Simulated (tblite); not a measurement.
# C$_{3}$H$_{11}$NSSi$_{2}$: saddle-point search

System: C$_{3}$H$_{11}$NSSi$_{2}$, SMILES C=CC[Si@H](S)N[SiH3].
Method: GFN2-xTB saddle search (eigenvector following) and harmonic vibrations, gas phase (tblite 0.8.0).

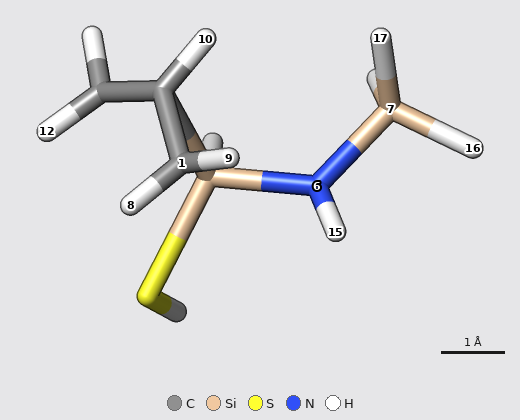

Fig. 1: The input geometry (stick view, seen at a tilt; atoms are numbered from 1 in the order of the input).

The input:
```
{"job": {"xc": "GFN2-xTB", "basis": "xTB", "kind": "saddle"}, "charge": 0, "multiplicity": 1}
C      1.690048    -0.044021     0.793833
C      0.866837    -1.189886     0.832992
C      0.802236    -2.077481    -0.239576
Si     0.131140    -0.046840    -0.749051
S      1.496636     0.472434    -2.324381
N     -0.699809     1.340055    -0.109665
Si    -2.181395     1.313029     0.786114
H      2.656878    -0.136673     0.321256
H      1.685620     0.601660     1.658859
H      0.087499    -1.226753     1.583741
H      0.106488    -2.898004    -0.195414
H      1.692384    -2.265261    -0.818084
H     -1.043963    -0.641613    -1.429148
H      0.545095     0.718318    -3.204779
H     -0.139431     2.168491     0.023581
H     -2.557816     2.707670     0.989323
H     -1.990708     0.649341     2.084822
H     -3.147738     0.555536    -0.004423
```

The first line tells a small driver script what to run in tblite; the rest is the geometry in Å.

Launch command:
```bash
OMP_NUM_THREADS=1 python <driver script> task.json out
```

Log:
```
step      E/eV     max force
  0    -588.71700   0.1304
  1    -588.72160   0.1178
  2    -588.72581   0.1630
  3    -588.73786   0.3535
  4    -588.73689   0.2378
  5    -588.76620   0.3712
  6    -588.79698   0.4447
  7    -588.84872   0.5088
  8    -588.89393   0.5226
  9    -588.93325   0.5062
 10    -589.01412   0.4708
 11    -589.11384   0.4087
 12    -589.25404   0.4368
 13    -589.37633   0.4201
 14    -589.50185   0.3892
 15    -589.62372   0.3622
 16    -589.73934   0.3442
 17    -589.84040   0.3221
 18    -589.92575   0.2956
 19    -590.00656   0.2694
 20    -590.06393   0.2516
 21    -590.11505   0.2375
 22    -590.16536   0.2026
 23    -590.20380   0.1996
 24    -590.23826   0.1874
 25    -590.26395   0.3441
 26    -590.25328   0.1301
 27    -590.27328   0.1322
 28    -590.28881   0.1359
 29    -590.29892   0.1162
 30    -590.30703   0.0943
 31    -590.31354   0.1329
 32    -590.31549   0.2020
 33    -590.31650   0.2235
 34    -590.31873   0.1520
 35    -590.31766   0.3037
 36    -590.32079   0.0903
 37    -590.32214   0.0614
 38    -590.32363   0.0784
 39    -590.32421   0.0770
 40    -590.32497   0.0617
 41    -590.32593   0.0464
 42    -590.32615   0.0613
 43    -590.32638   0.0310
 44    -590.32642   0.0259
 45    -590.32656   0.0520
 46    -590.32666   0.0091
 47    -590.32688   0.0292
 48    -590.32677   0.0054
 49    -590.32692   0.0097
 50    -590.32706   0.0103
 51    -590.32719   0.0067
 52    -590.32735   0.0159
 53    -590.32750   0.0173
 54    -590.32764   0.0194
 55    -590.32777   0.0291
 56    -590.32791   0.0137
 57    -590.32800   0.0320
 58    -590.32798   0.0065
 59    -590.32806   0.0100
 60    -590.32813   0.0109
 61    -590.32820   0.0073
 62    -590.32826   0.0175
 63    -590.32831   0.0186
 64    -590.32831   0.0268
 65    -590.32821   0.0980
 66    -590.32837   0.0022
lowest wavenumbers (cm-1): -30.0 26.0 59.8 73.5 99.3 138.5
```

Trajectory as extended XYZ (Å, eV, eV/Å), 12 frames, from step=0 to step=66:
```
18
Properties=species:S:1:pos:R:3:forces:R:3 step=0 energy=-588.71700
C     1.6900   -0.0440    0.7938   -0.0640  -0.0620  -0.0230
C     0.8668   -1.1899    0.8330    0.0600   0.0330   0.0130
C     0.8022   -2.0775   -0.2396    0.0230  -0.0830   0.0500
Si    0.1311   -0.0468   -0.7491    0.0340   0.0900   0.0880
S     1.4966    0.4724   -2.3244    0.0610   0.0010  -0.0350
N    -0.6998    1.3401   -0.1097   -0.0260   0.0050   0.0000
Si   -2.1814    1.3130    0.7861   -0.0150   0.0120   0.0190
H     2.6569   -0.1367    0.3213   -0.0010  -0.0010  -0.0340
H     1.6856    0.6017    1.6589   -0.0190   0.0110  -0.0230
H     0.0875   -1.2268    1.5837    0.0040  -0.0260  -0.0540
H     0.1065   -2.8980   -0.1954    0.0010   0.0010  -0.0020
H     1.6924   -2.2653   -0.8181   -0.0140   0.0250   0.0180
H    -1.0440   -0.6416   -1.4291   -0.0200  -0.0240  -0.0370
H     0.5451    0.7183   -3.2048   -0.0130   0.0040   0.0190
H    -0.1394    2.1685    0.0236   -0.0030  -0.0040  -0.0080
H    -2.5578    2.7077    0.9893   -0.0010   0.0230  -0.0160
H    -1.9907    0.6493    2.0848   -0.0080  -0.0180   0.0140
H    -3.1477    0.5555   -0.0044    0.0030   0.0140   0.0100
18
Properties=species:S:1:pos:R:3:forces:R:3 step=6 energy=-588.79698
C     1.6133   -0.0394    0.7694   -0.1690   0.0490  -0.2590
C     0.8467   -1.2538    0.8169   -0.0330  -0.1680  -0.0190
C     0.8703   -2.1561   -0.2121    0.1750  -0.3250   0.2480
Si    0.1450   -0.0298   -0.7293    0.1660   0.3730   0.1020
S     1.4982    0.4288   -2.3357   -0.0330   0.0190  -0.1430
N    -0.7384    1.3442   -0.1669   -0.0810   0.1710  -0.0110
Si   -2.1655    1.3522    0.8086   -0.0480   0.0270   0.0210
H     2.6135   -0.1188    0.3576   -0.0470  -0.0500   0.0060
H     1.5861    0.5793    1.6604   -0.0800  -0.0550  -0.1370
H     0.0535   -1.3051    1.5496   -0.0220  -0.0730  -0.0080
H     0.1727   -2.9699   -0.2348    0.0040  -0.1610   0.0210
H     1.7519   -2.2544   -0.8206   -0.0330  -0.0040  -0.0430
H    -1.0131   -0.7059   -1.4093    0.2540   0.0440   0.1670
H     0.5408    0.8818   -3.1247    0.0390  -0.0050   0.0020
H    -0.1742    2.1761   -0.1040   -0.0550   0.1370   0.0390
H    -2.5179    2.7615    0.9397   -0.0350   0.0130   0.0180
H    -1.9153    0.7532    2.1296   -0.0070   0.0040  -0.0070
H    -3.1677    0.5560    0.1056    0.0050   0.0060   0.0030
18
Properties=species:S:1:pos:R:3:forces:R:3 step=12 energy=-589.25404
C     1.5692   -0.0225    0.6271   -0.0810  -0.2400   0.0190
C     0.8131   -1.2871    0.8041    0.0530  -0.1020   0.1170
C     0.9248   -2.2936   -0.0614    0.0640  -0.1680   0.1440
Si    0.2319    0.2126   -0.7529    0.0100   0.3150  -0.2550
S     1.5011    0.2491   -2.5080   -0.0900   0.2780  -0.0120
N    -0.7381    1.4902   -0.1196    0.0140   0.3220   0.0450
Si   -2.1939    1.3189    0.8158    0.0080   0.0820  -0.0050
H     2.5963   -0.1681    0.2961   -0.1390  -0.0610  -0.0780
H     1.5592    0.6251    1.5038   -0.1150  -0.0990  -0.1380
H    -0.0152   -1.2261    1.4980    0.0800  -0.2100   0.0350
H     0.1724   -3.0516   -0.1480    0.1480  -0.3520   0.2120
H     1.7502   -2.3243   -0.7529   -0.0450  -0.0900   0.0130
H    -0.8974   -0.6052   -1.2829    0.2600   0.1040   0.1390
H     0.6115    0.9134   -3.2171    0.0090   0.0050  -0.1460
H    -0.1835    2.2974    0.1273   -0.1730   0.1290  -0.0280
H    -2.5724    2.7079    1.0632   -0.0740  -0.0250   0.0290
H    -1.9756    0.6055    2.0897    0.0190   0.0580  -0.0830
H    -3.1536    0.5584    0.0180    0.0530   0.0540  -0.0080
18
Properties=species:S:1:pos:R:3:forces:R:3 step=18 energy=-589.92575
C     1.4310   -0.1508    0.5506   -0.0570  -0.1430  -0.0010
C     0.8334   -1.4873    0.8164   -0.0110  -0.0260   0.0410
C     1.0811   -2.5315    0.0461   -0.0170  -0.1890   0.0300
Si    0.1839    0.3819   -0.7900   -0.0160   0.0590  -0.0180
S     1.4249    0.4781   -2.5571    0.0220   0.2910   0.0470
N    -0.7541    1.6793   -0.1360   -0.0170   0.1030  -0.0130
Si   -2.2110    1.4624    0.7990    0.0290   0.0750  -0.0230
H     2.4537   -0.2264    0.1824   -0.0850  -0.0480  -0.0280
H     1.4197    0.4988    1.4250   -0.0310  -0.0910  -0.0150
H     0.0231   -1.4891    1.5346    0.0980  -0.1320   0.0510
H     0.5057   -3.4415    0.0955    0.2010  -0.0350   0.1410
H     1.8602   -2.4793   -0.6987   -0.0560  -0.0970   0.0230
H    -0.8588   -0.5711   -1.1696    0.0660   0.0310  -0.0140
H     0.5934    1.1332   -3.3430   -0.1040   0.0160  -0.0430
H    -0.2108    2.4829    0.1408   -0.0560   0.1070  -0.0950
H    -2.6670    2.8296    1.0362   -0.0270   0.0010   0.0040
H    -1.9859    0.7701    2.0784    0.0460   0.0390  -0.0520
H    -3.1223    0.6607   -0.0104    0.0160   0.0390  -0.0340
18
Properties=species:S:1:pos:R:3:forces:R:3 step=24 energy=-590.23826
C     1.3096   -0.3051    0.5357   -0.0080  -0.0420  -0.0080
C     0.8562   -1.7009    0.7864    0.0440  -0.1600  -0.0870
C     1.3103   -2.7526    0.1233   -0.0430   0.0970   0.1120
Si    0.1065    0.4067   -0.7619    0.0370   0.0080   0.0030
S     1.2794    0.8007   -2.5260   -0.0720   0.1550  -0.0070
N    -0.7403    1.7941   -0.1768    0.0140   0.0570   0.0260
Si   -2.2087    1.6600    0.7457   -0.0070   0.0310  -0.0070
H     2.3338   -0.2934    0.1620   -0.0360  -0.0260   0.0030
H     1.2702    0.2873    1.4513    0.0070  -0.0540  -0.0410
H     0.0360   -1.7993    1.4884    0.0770  -0.0430  -0.0170
H     0.9059   -3.7405    0.2657    0.0570   0.0130   0.0420
H     2.1102   -2.6559   -0.5944   -0.0410  -0.0210   0.0340
H    -0.9368   -0.5360   -1.1465    0.0270  -0.0070  -0.0520
H     0.3048    1.3526   -3.2363    0.0580  -0.0360   0.0550
H    -0.1855    2.6219   -0.0104   -0.0790  -0.0520  -0.0820
H    -2.6999    3.0244    0.9062    0.0170   0.0210  -0.0030
H    -1.9677    1.0232    2.0466   -0.0080   0.0280   0.0060
H    -3.0837    0.8128   -0.0587   -0.0420   0.0330   0.0230
18
Properties=species:S:1:pos:R:3:forces:R:3 step=30 energy=-590.30703
C     1.2420   -0.3937    0.5341    0.0080  -0.0340  -0.0040
C     0.8884   -1.8247    0.7563    0.0350  -0.0700  -0.0480
C     1.4577   -2.8395    0.1279   -0.0350   0.0620   0.0550
Si    0.0502    0.3720   -0.7465   -0.0050  -0.0020  -0.0060
S     1.2753    0.9417   -2.4282    0.0360   0.0020   0.0280
N    -0.7984    1.7733   -0.1996    0.0050   0.0660   0.0410
Si   -2.2460    1.7957    0.7649    0.0090   0.0160  -0.0340
H     2.2680   -0.3169    0.1709   -0.0240  -0.0070   0.0040
H     1.1731    0.1579    1.4727    0.0010  -0.0150  -0.0170
H     0.0750   -1.9986    1.4503    0.0190  -0.0040  -0.0180
H     1.1511   -3.8596    0.2890    0.0160   0.0320   0.0100
H     2.2593   -2.6848   -0.5765   -0.0120  -0.0050   0.0220
H    -0.9565   -0.5715   -1.2172    0.0050   0.0000  -0.0140
H     0.2881    1.3998   -3.1758   -0.0310   0.0270  -0.0190
H    -0.2764    2.6377   -0.2241   -0.0550  -0.0740  -0.0200
H    -2.6289    3.2041    0.8491    0.0120  -0.0250  -0.0060
H    -1.9959    1.2334    2.0965    0.0010   0.0050   0.0040
H    -3.2260    0.9739    0.0561    0.0150   0.0260   0.0240
18
Properties=species:S:1:pos:R:3:forces:R:3 step=36 energy=-590.32079
C     1.1292   -0.4453    0.5270   -0.0080   0.0170  -0.0170
C     0.8414   -1.8965    0.6882    0.0160  -0.0840  -0.0290
C     1.5713   -2.8665    0.1651   -0.0160   0.0730   0.0220
Si   -0.0091    0.3431   -0.7884    0.0030  -0.0070  -0.0120
S     1.2831    0.9494   -2.4077   -0.0260   0.0120  -0.0140
N    -0.8401    1.7625   -0.2606    0.0010   0.0440   0.0200
Si   -2.1937    1.8594    0.8269    0.0020  -0.0320   0.0110
H     2.1710   -0.3087    0.2374    0.0250   0.0070  -0.0090
H     0.9743    0.0653    1.4776   -0.0060   0.0160   0.0190
H    -0.0523   -2.1290    1.2552    0.0260  -0.0080  -0.0250
H     1.3171   -3.9043    0.2899   -0.0090  -0.0240   0.0040
H     2.4596   -2.6581   -0.4108   -0.0360   0.0060   0.0300
H    -1.0047   -0.5848   -1.3147    0.0080   0.0050   0.0020
H     0.3376    1.5172   -3.1407    0.0230  -0.0150   0.0200
H    -0.3586    2.6329   -0.4307   -0.0350  -0.0450   0.0080
H    -2.5963    3.2641    0.8016    0.0010  -0.0160   0.0050
H    -1.8089    1.4410    2.1831   -0.0140   0.0170  -0.0610
H    -3.2207    0.9582    0.3015    0.0450   0.0340   0.0270
18
Properties=species:S:1:pos:R:3:forces:R:3 step=42 energy=-590.32615
C     1.0457   -0.4518    0.5122   -0.0050   0.0060  -0.0120
C     0.7602   -1.9085    0.6239   -0.0060  -0.0030  -0.0010
C     1.5739   -2.8646    0.2158    0.0040  -0.0030  -0.0020
Si   -0.0135    0.3625   -0.8496   -0.0010  -0.0030  -0.0050
S     1.3490    1.0159   -2.3904   -0.0040   0.0000   0.0020
N    -0.8715    1.7620   -0.3113    0.0080   0.0300  -0.0020
Si   -2.1075    1.8416    0.9083   -0.0230  -0.0070   0.0170
H     2.1048   -0.3011    0.3021    0.0150   0.0040  -0.0040
H     0.8184    0.0358    1.4608   -0.0050   0.0100   0.0160
H    -0.2016   -2.1572    1.0541   -0.0070  -0.0030   0.0020
H     1.3205   -3.9071    0.3007   -0.0030  -0.0120   0.0010
H     2.5328   -2.6395   -0.2213    0.0050   0.0010  -0.0020
H    -0.9671   -0.5624   -1.4572    0.0050   0.0050   0.0030
H     0.4258    1.5367   -3.1822    0.0010   0.0000   0.0010
H    -0.4899    2.6492   -0.6011   -0.0180  -0.0360   0.0120
H    -2.6593    3.1923    0.8034    0.0130  -0.0410   0.0070
H    -1.5418    1.6019    2.2438   -0.0220   0.0110  -0.0480
H    -3.0790    0.7943    0.5880    0.0420   0.0420   0.0150
18
Properties=species:S:1:pos:R:3:forces:R:3 step=48 energy=-590.32677
C     1.0305   -0.4586    0.5190    0.0000   0.0000   0.0000
C     0.7550   -1.9192    0.6112    0.0000   0.0000   0.0000
C     1.5824   -2.8652    0.2068    0.0000   0.0000   0.0000
Si   -0.0178    0.3611   -0.8477    0.0000   0.0000   0.0000
S     1.3531    1.0083   -2.3832    0.0000   0.0000   0.0000
N    -0.8716    1.7642   -0.3121    0.0000   0.0010   0.0000
Si   -2.0991    1.8546    0.9148   -0.0020   0.0000   0.0020
H     2.0915   -0.2966    0.3249    0.0000   0.0000   0.0000
H     0.7858    0.0172    1.4700    0.0000   0.0000   0.0000
H    -0.2117   -2.1797    1.0235    0.0000   0.0000  -0.0010
H     1.3353   -3.9106    0.2772    0.0000   0.0000   0.0000
H     2.5467   -2.6288   -0.2127    0.0000   0.0000   0.0000
H    -0.9724   -0.5594   -1.4599    0.0000   0.0000   0.0000
H     0.4349    1.5302   -3.1799    0.0000   0.0000   0.0000
H    -0.4942    2.6487   -0.6119   -0.0010  -0.0010   0.0000
H    -2.6856    3.1850    0.7740    0.0010  -0.0050   0.0000
H    -1.5197    1.6735    2.2508   -0.0010   0.0020  -0.0040
H    -3.0430    0.7753    0.6353    0.0040   0.0030   0.0020
18
Properties=species:S:1:pos:R:3:forces:R:3 step=54 energy=-590.32764
C     1.0017   -0.4633    0.5207    0.0000   0.0000   0.0000
C     0.7242   -1.9246    0.5927    0.0000  -0.0010   0.0000
C     1.5629   -2.8674    0.2042    0.0000   0.0010   0.0000
Si   -0.0116    0.3682   -0.8644    0.0000   0.0000  -0.0010
S     1.3930    1.0414   -2.3582   -0.0010   0.0000   0.0000
N    -0.8824    1.7594   -0.3254    0.0010   0.0060   0.0000
Si   -2.0658    1.8504    0.9444   -0.0080  -0.0020   0.0060
H     2.0675   -0.2996    0.3560   -0.0010   0.0000   0.0000
H     0.7313    0.0041    1.4688    0.0000   0.0000  -0.0010
H    -0.2539   -2.1884    0.9752    0.0020   0.0000  -0.0010
H     1.3141   -3.9133    0.2590    0.0000   0.0000   0.0000
H     2.5388   -2.6276   -0.1857   -0.0020   0.0000   0.0010
H    -0.9414   -0.5512   -1.5167    0.0010   0.0010   0.0010
H     0.4896    1.5484   -3.1812    0.0010   0.0000   0.0010
H    -0.5519    2.6464   -0.6703   -0.0040  -0.0070   0.0030
H    -2.7754    3.1090    0.7241    0.0060  -0.0140   0.0030
H    -1.4231    1.8353    2.2644   -0.0080   0.0010  -0.0160
H    -2.9177    0.6728    0.7924    0.0120   0.0150   0.0030
18
Properties=species:S:1:pos:R:3:forces:R:3 step=60 energy=-590.32813
C     0.9804   -0.4676    0.5227    0.0000   0.0000   0.0000
C     0.7009   -1.9291    0.5788    0.0000   0.0000   0.0000
C     1.5463   -2.8698    0.1997    0.0000   0.0000   0.0000
Si   -0.0056    0.3733   -0.8756    0.0000   0.0000   0.0000
S     1.4242    1.0662   -2.3365   -0.0010   0.0000   0.0000
N    -0.8891    1.7548   -0.3328    0.0010   0.0060  -0.0010
Si   -2.0402    1.8491    0.9663   -0.0040  -0.0010   0.0040
H     2.0492   -0.3032    0.3803   -0.0010   0.0000   0.0000
H     0.6908   -0.0064    1.4681    0.0000   0.0000  -0.0010
H    -0.2844   -2.1950    0.9405    0.0010   0.0000   0.0000
H     1.2959   -3.9159    0.2423    0.0000   0.0000   0.0000
H     2.5296   -2.6280   -0.1695   -0.0010   0.0000   0.0000
H    -0.9154   -0.5447   -1.5588    0.0010   0.0010   0.0000
H     0.5332    1.5636   -3.1788    0.0010   0.0000   0.0000
H    -0.6010    2.6409   -0.7158   -0.0030  -0.0070   0.0030
H    -2.8488    3.0346    0.6898    0.0040  -0.0070   0.0020
H    -1.3603    1.9712    2.2614   -0.0050   0.0000  -0.0080
H    -2.8058    0.6059    0.9179    0.0060   0.0090   0.0010
18
Properties=species:S:1:pos:R:3:forces:R:3 step=66 energy=-590.32837
C     0.9567   -0.4717    0.5240    0.0000   0.0000   0.0000
C     0.6770   -1.9335    0.5637    0.0000   0.0000   0.0000
C     1.5309   -2.8715    0.1972    0.0000   0.0000   0.0000
Si   -0.0001    0.3779   -0.8882    0.0000   0.0000   0.0000
S     1.4556    1.0905   -2.3141    0.0000   0.0000   0.0000
N    -0.8968    1.7487   -0.3408    0.0000   0.0020  -0.0010
Si   -2.0120    1.8483    0.9892    0.0000   0.0000   0.0000
H     2.0282   -0.3057    0.4059    0.0000   0.0000   0.0000
H     0.6459   -0.0169    1.4657    0.0000   0.0000   0.0000
H    -0.3161   -2.2022    0.9016    0.0000   0.0000   0.0000
H     1.2799   -3.9179    0.2270    0.0000   0.0000   0.0000
H     2.5220   -2.6270   -0.1483    0.0000   0.0000   0.0000
H    -0.8880   -0.5385   -1.6028    0.0000   0.0000   0.0000
H     0.5787    1.5793   -3.1760    0.0000   0.0000   0.0000
H    -0.6589    2.6304   -0.7660    0.0000  -0.0020   0.0010
H    -2.9138    2.9533    0.6713    0.0000  -0.0010   0.0000
H    -1.3010    2.1014    2.2473    0.0000   0.0000  -0.0010
H    -2.6881    0.5551    1.0432    0.0000   0.0010   0.0000
```

Summary:

- outcome: converged
- total energy: −590.3284 eV
- point group: C1
- hardware: 1 CPU thread, shared host
- wall time: 19 s
- peak memory: 0.2 GiB

Hardware: one thread of Arm Neoverse V1. The machine was shared with other jobs.
